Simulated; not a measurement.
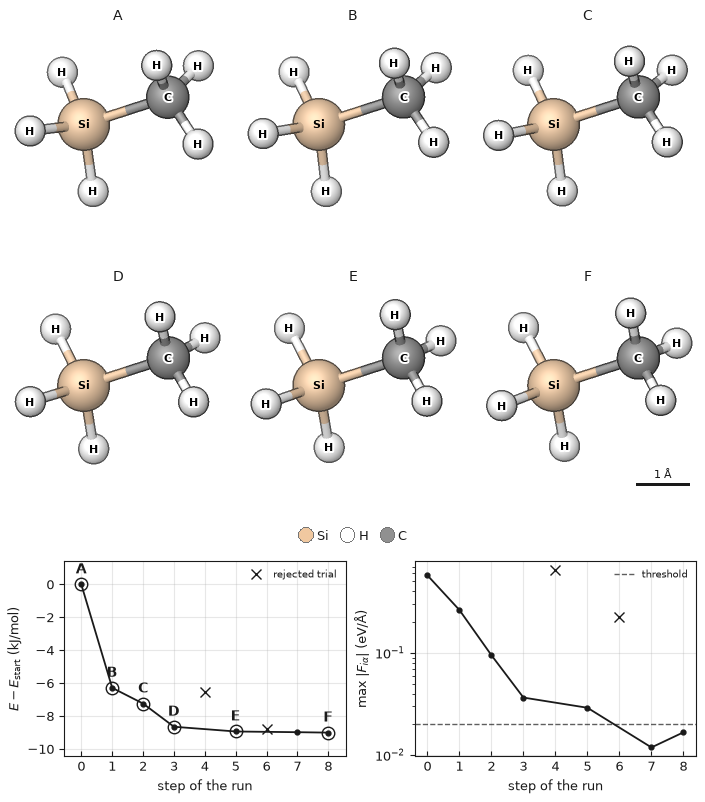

Frames of a relaxation of CH₆Si, marked on the history of the run. Style: ball-and-stick. Shown at a tilt.

The run prepares the start of a later molecular dynamics calculation, from a guessed geometry.

Theory: RKS B3LYP-D4/6-31G*.

Input
```yaml
crystal:
  periodic: [false, false, false]
  atoms:
    - { symbol: Si, position_ang: [0.0, 0.0, 0.0] }
    - { symbol: H, position_ang: [0.0, 0.0, 1.46] }
    - { symbol: C, position_ang: [1.7634, 0.0, -0.6227] }
    - { symbol: H, position_ang: [2.1111, -1.0463, -0.7509] }
    - { symbol: H, position_ang: [1.8119, 0.5276, -1.5981] }
    - { symbol: H, position_ang: [2.4154, 0.5187, 0.1108] }
    - { symbol: H, position_ang: [-0.6877, 1.1914, -0.4862] }
    - { symbol: H, position_ang: [-0.6877, -1.1914, -0.4862] }
basis:
  gaussian: { orbitals: "6-31G*" }
hamiltonian:
  xc: b3lyp
  dispersion: d4
relax:
  f_tol: 0.02
  max_steps: 40
```

Run as
```bash
dft run input.yaml --threads 1 --pin off --max-ram 2048MiB --backend cpu --events-out ev --progress --plain --runs-dir out
```

What happens along the run?

Answer. The energy falls by 9.00 kJ/mol in 6 accepted moves (8 points after the start). Largest force component: 0.57 eV/Å at the start, 0.017 eV/Å at the end. The line search rejected the trial steps at points 4, 6 of the run, counted from 0. The largest moves after the best rigid fit, 0.35 Å, are those of H4, H5 and H6. Largest moves by element: H 0.35 Å, C 0.02 Å. Si stays in place. Some distances before and after: Si1–H2 1.460 → 1.490 Å, Si1–C3 1.870 → 1.887 Å, C3–H4 1.110 → 1.096 Å. Among other motions, groups turn about Si1–C3 by about 30°. From step 0 to 1: H atoms move most (0.07 Å), energy −6.28 kJ/mol. From step 1 to 2: H atoms move most (0.05 Å), energy −0.96 kJ/mol. From step 2 to 3: H atoms move most (0.14 Å), energy −1.41 kJ/mol. From step 3 to 5: H atoms move most (0.06 Å), energy −0.29 kJ/mol. From step 5 to 8: H atoms move most (0.05 Å), energy −0.07 kJ/mol.

| step | E − E(0), kJ/mol | largest force component, eV/Å | note |
| --- | --- | --- | --- |
| 0 | 0.00 | 0.5736 |  |
| 1 | -6.28 | 0.2625 |  |
| 2 | -7.24 | 0.0947 |  |
| 3 | -8.64 | 0.0365 |  |
| 4 | -6.51 | 0.6529 | rejected |
| 5 | -8.93 | 0.0290 |  |
| 6 | -8.76 | 0.2254 | rejected |
| 7 | -8.98 | 0.0119 |  |
| 8 | -9.00 | 0.0167 |  |

Cost: the B3LYP-D4/6-31G* relaxation behind this (8 atoms in its input) needed 10 s (wall time) on one thread of Arm Neoverse V2, with a peak memory of 0.1 GiB. The host was shared, so the time is rough. The program was a development build.
